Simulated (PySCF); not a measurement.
**Run report: La, atomic calculation**

System: La, configuration 1s2 2s2 2p6 3s2 3p6 3d10 4s2 4p6 4d10 5s2 5p6 5d1 6s2, multiplicity 2.
Method: unrestricted LDA, x2c-TZVPPall, spin-free X2C-1e, Gaussian nucleus (PySCF).

**Input**
```python
from pyscf import gto, scf, dft, mp, cc
import basis_set_exchange as bse
mol = gto.M(atom="La 0 0 0", charge=0, spin=1, symmetry="D2h",
            basis=gto.basis.parse(bse.get_basis("x2c-TZVPPall", elements=["La"], fmt="nwchem")),
            nucmod="G")
mf = dft.UKS(mol, xc="LDA,VWN").sfx2c1e()
mf.irrep_nelec = {'Ag': (10, 10), 'B1g': (3, 2), 'B2g': (2, 2), 'B3g': (2, 2), 'B1u': (4, 4), 'B2u': (4, 4), 'B3u': (4, 4)}
mf.kernel()
```

The script is an equivalent of what the driver set up; the driver started from orbitals of its own, so the log can be shorter than this script's would be, and it computed the properties (radii, ⟨L²⟩, response) afterwards. It held the occupations shell by shell, which the script's counts by irreducible representation don't always enforce.

**Log (extracts)**
```
damping factor = 0
level_shift factor = 0
DIIS = <class 'pyscf.scf.diis.CDIIS'>
diis_start_cycle = 1
diis_space = 10
diis_damp = 0
SCF conv_tol = 1e-09
SCF conv_tol_grad = None
number electrons alpha = 29  beta = 28
XC functionals = LDA,VWN
    P. A. M. Dirac.,  Math. Proc. Cambridge Philos. Soc. 26, 376 (1930)
    F. Bloch.,  Z. Phys. 57, 545 (1929)
    S. H. Vosko, L. Wilk, and M. Nusair.,  Can. J. Phys. 58, 1200 (1980)
cycle= 1 E= -8485.23710838804  delta_E= -0.0082  |g|= 0.117  |ddm|= 1.27
cycle= 2 E= -8485.24202793017  delta_E= -0.00492  |g|= 0.142  |ddm|= 1.26
cycle= 3 E= -8485.25761196404  delta_E= -0.0156  |g|= 0.0292  |ddm|= 0.505
cycle= 4 E= -8485.26007664141  delta_E= -0.00246  |g|= 0.00832  |ddm|= 0.28
cycle= 5 E= -8485.26044339973  delta_E= -0.000367  |g|= 0.00841  |ddm|= 0.122
cycle= 6 E= -8485.26058642131  delta_E= -0.000143  |g|= 0.00209  |ddm|= 0.0861
cycle= 7 E= -8485.26059717588  delta_E= -1.08e-05  |g|= 0.000283  |ddm|= 0.0258
cycle= 8 E= -8485.26059722112  delta_E= -4.52e-08  |g|= 7.18e-05  |ddm|= 0.00143
cycle= 9 E= -8485.26059722764  delta_E= -6.52e-09  |g|= 5.59e-06  |ddm|= 0.000509
cycle= 10 E= -8485.26059722787  delta_E= -2.26e-10  |g|= 1.01e-06  |ddm|= 0.000143
converged SCF energy = -8485.26059722787  <S^2> = 1.2036552  2S+1 = 2.4113525
```

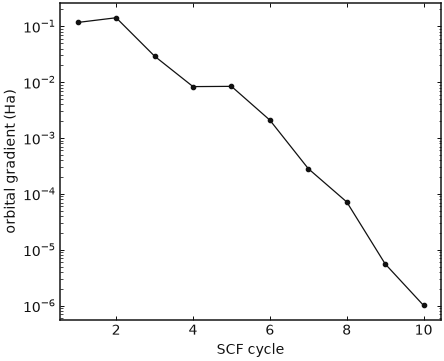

Convergence: orbital gradient against the SCF cycle. The residual falls almost steadily, with no more than small rises or pauses. It goes from 0.12 to 1.0×10⁻⁶ in 10 steps.

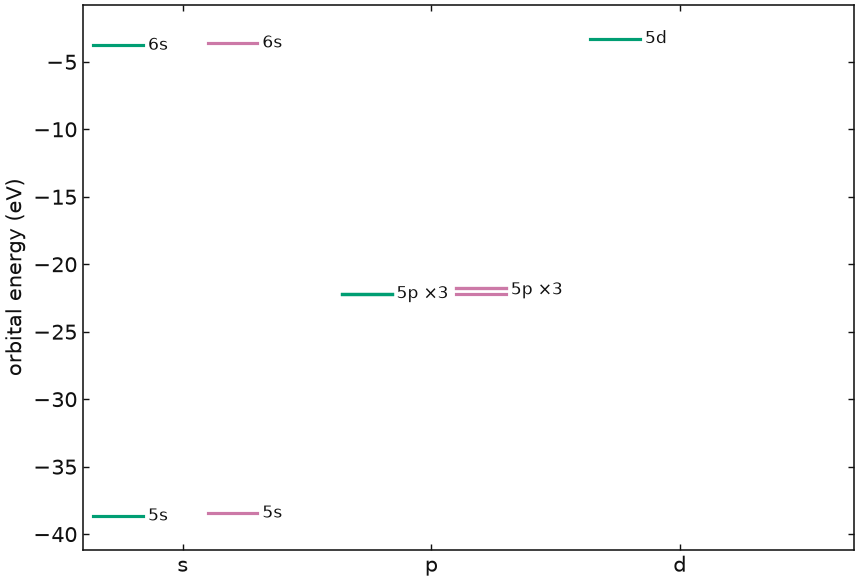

Orbital energies of the mean field, from the top down to −38.7 eV, by angular momentum, α spin at the left of each column and β at the right; ×n counts the orbitals under one label. The highest filled orbital is 5d α at −3.28 eV, the lowest empty one d α at −3.03 eV.

**Key numbers**

- outcome: converged
- total energy: −8485.2606 hartree
- ⟨S²⟩: 1.204
- ⟨L²⟩: 7.70
- SCF iterations: 10
- hardware: 1 CPU thread, shared host
- CPU time: 2.8 s (integrals apart)

**Remarks**

⟨S²⟩ is 1.20 where a pure state of this multiplicity has 0.75, so the determinant is spin-contaminated. ⟨L²⟩ departs from that of the intended term, so the determinant mixes terms. Limits: populations left the configuration by 0.28 electrons.
